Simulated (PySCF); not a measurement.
## NMR shielding calculation of C7H12O

C7H12O, computed with GIAO BHandHLYP/def2-SVPD NMR shielding, non-relativistic, gas phase (PySCF 2.14.0).

The geometry comes from this level: GFN2-xTB. It belongs to a series of runs on one base structure; here: BHandHLYP/def2-SVPD; level_shift 0.2. Figures and captions count atoms from 1; the log counts them from 0 in places.

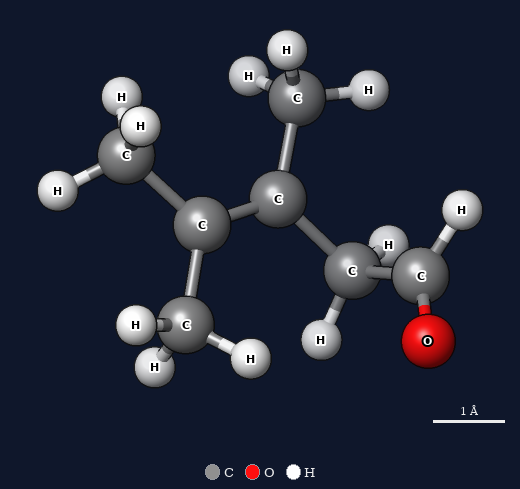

Figure 1. The input geometry (ball-and-stick view, seen at a tilt).

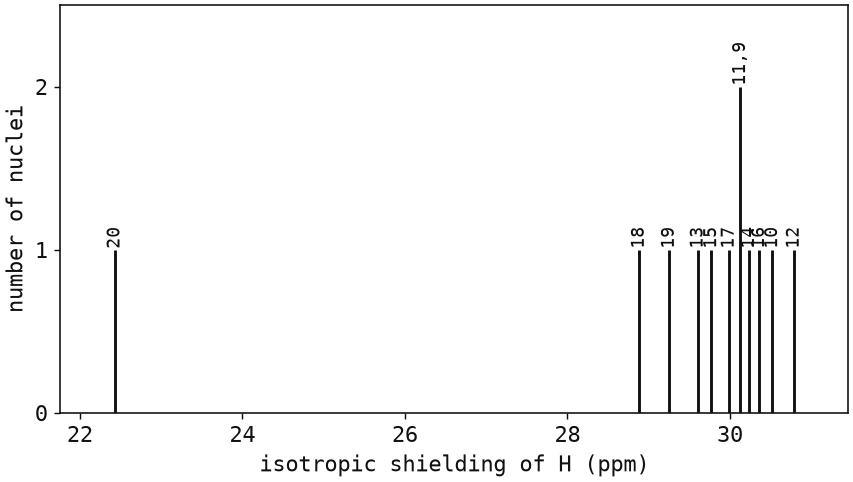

Figure 2. Isotropic shieldings of the hydrogen nuclei in this fixed geometry, labelled by atom number; shielding grows to the right, so chemical shift grows to the left. The least shielded is H20 (22.4 ppm), the most shielded H12 (30.8 ppm).

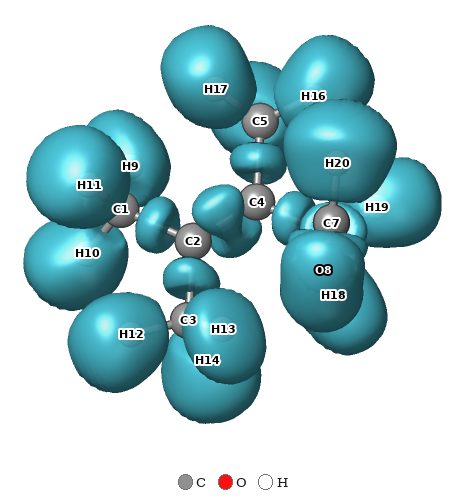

Figure 3. Isosurface of the electron localisation function at 0.75 (cyan), seen at a tilt. Only the valence region is drawn (cores and ρ < 0.01 e/Å³ removed). Along the contacts the grid gives the following. C–O (1.20 Å): the ELF peaks at about 0.90 between the atoms; a double or triple bond. C–C (1.33 Å): the ELF peaks at about 0.95 between the atoms (a double or triple bond).

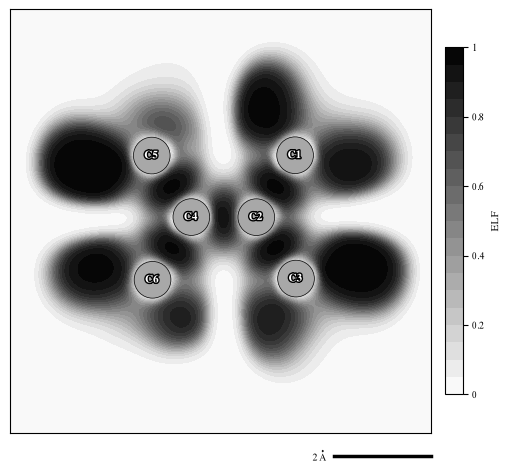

Figure 4. ELF on the plane of atoms C1, C2 and C4. Grey discs, where drawn, cover atomic cores. The section cuts through C sites. C–C (1.33 Å): the ELF peaks at about 0.95 between the atoms (a double or triple bond).

These pictures come from the run below.

Input:
```
{"job": {"kind": "nmr", "xc": "BHandHLYP", "basis": "def2-SVPD", "pop": true, "scf": {"level_shift": 0.2}}, "charge": 0, "multiplicity": 1}
C     -1.962804     0.713348     0.684216
C     -0.857834     0.125495    -0.145506
C     -1.310115    -0.759163    -1.272990
C      0.427382     0.383172     0.104795
C      0.879581     1.210761     1.277436
C      1.534852    -0.174051    -0.768302
C      1.843451    -1.526159    -0.198059
O      1.565484    -2.576649    -0.707968
H     -1.672121     1.657063     1.136794
H     -2.843845     0.880268     0.068032
H     -2.239302     0.023124     1.482466
H     -2.316315    -1.123141    -1.080277
H     -0.655612    -1.617237    -1.397756
H     -1.329390    -0.203149    -2.211570
H      0.659479     2.266488     1.112756
H      1.951581     1.113344     1.427982
H      0.377582     0.901362     2.192202
H      1.218354    -0.265705    -1.806070
H      2.412493     0.469410    -0.706390
H      2.311952    -1.487904     0.805173
```

The first line tells a small driver script what to run in PySCF; the rest is the geometry in Å.

Run as:
```bash
OMP_NUM_THREADS=1 python <driver script> task.json out
```

Log:
```
final grid: 154128 points
cycle   1  E = -348.5556447524  dE =  1.196e+00  |g| = 8.039e-01  |ddm| = 1.046e+01
cycle   2  E = -348.5803851587  dE = -2.474e-02  |g| = 8.521e-01  |ddm| = 2.329e+00
cycle   3  E = -348.7046595040  dE = -1.243e-01  |g| = 1.478e-01  |ddm| = 8.965e-01
cycle   4  E = -348.7095010779  dE = -4.842e-03  |g| = 2.161e-02  |ddm| = 3.511e-01
cycle   5  E = -348.7096776016  dE = -1.765e-04  |g| = 7.845e-03  |ddm| = 9.028e-02
cycle   6  E = -348.7097024429  dE = -2.484e-05  |g| = 2.731e-03  |ddm| = 3.104e-02
cycle   7  E = -348.7097069785  dE = -4.536e-06  |g| = 1.085e-03  |ddm| = 1.483e-02
cycle   8  E = -348.7097079873  dE = -1.009e-06  |g| = 5.109e-04  |ddm| = 7.326e-03
cycle   9  E = -348.7097082493  dE = -2.620e-07  |g| = 2.286e-04  |ddm| = 3.963e-03
cycle  10  E = -348.7097083148  dE = -6.548e-08  |g| = 9.501e-05  |ddm| = 2.127e-03
cycle  11  E = -348.7097083302  dE = -1.542e-08  |g| = 4.757e-05  |ddm| = 9.347e-04
cycle  12  E = -348.7097083342  dE = -3.977e-09  |g| = 2.577e-05  |ddm| = 4.537e-04
cycle  13  E = -348.7097083354  dE = -1.208e-09  |g| = 1.216e-05  |ddm| = 2.273e-04
cycle  14  E = -348.7097083356  dE = -2.696e-10  |g| = 5.416e-06  |ddm| = 9.482e-05
level shift removed, Fock matrix diagonalised once more
converged SCF energy = -348.7097083356

GIAO shielding tensors (ppm)
atom      isotropic    diamagn.    paramagn.     s11        s22        s33       span
  0 C      173.833     270.979     -97.146    160.525    169.461    191.513     30.987
  1 C       57.225     311.916    -254.692    -55.500     59.985    167.189    222.689
  2 C      176.980     277.513    -100.533    164.448    173.672    192.819     28.371
  3 C       77.552     304.704    -227.151    -24.950     95.616    161.990    186.940
  4 C      174.438     266.993     -92.555    158.205    173.402    191.706     33.500
  5 C      144.314     262.921    -118.606    127.749    149.973    155.221     27.472
  6 C        4.999     250.431    -245.433    -86.493    -14.643    116.132    202.625
  7 O     -254.024     385.124    -639.147   -787.045   -353.364    378.338   1165.383
  8 H       30.130      36.699      -6.569     25.389     30.706     34.293      8.904
  9 H       30.522      25.800       4.722     26.156     29.784     35.626      9.469
 10 H       30.125      29.057       1.068     26.887     27.723     35.766      8.879
 11 H       30.788      27.983       2.804     26.211     30.352     35.800      9.589
 12 H       29.606      42.792     -13.187     23.776     30.061     34.979     11.203
 13 H       30.237      30.198       0.038     26.785     27.990     35.936      9.151
 14 H       29.772      29.634       0.138     25.928     28.152     35.236      9.308
 15 H       30.360      35.038      -4.678     26.041     29.735     35.304      9.263
 16 H       29.987      34.215      -4.228     25.821     29.253     34.888      9.067
 17 H       28.882      39.294     -10.412     26.099     29.119     31.428      5.329
 18 H       29.251      34.055      -4.804     25.701     29.366     32.687      6.986
 19 H       22.430      34.155     -11.725     20.291     21.117     25.881      5.590
```

Results in brief:

- outcome: converged
- total energy: −348.709708 hartree
- HOMO: −7.56 eV
- LUMO: 0.47 eV
- dipole moment: 3.10 D
- isotropic shielding, C: 5.0 to 177.0 ppm
- isotropic shielding, O: −254.0 ppm
- isotropic shielding, H: 22.4 to 30.8 ppm
- hardware: 1 CPU thread, shared host
- wall time: 62 s
- peak memory: 0.97 GiB

Notes:

Settings chosen away from the usual ones: BHandHLYP/def2-SVPD; level_shift 0.2.

Hardware: one thread of AMD EPYC 7B13. The machine was shared with other jobs.
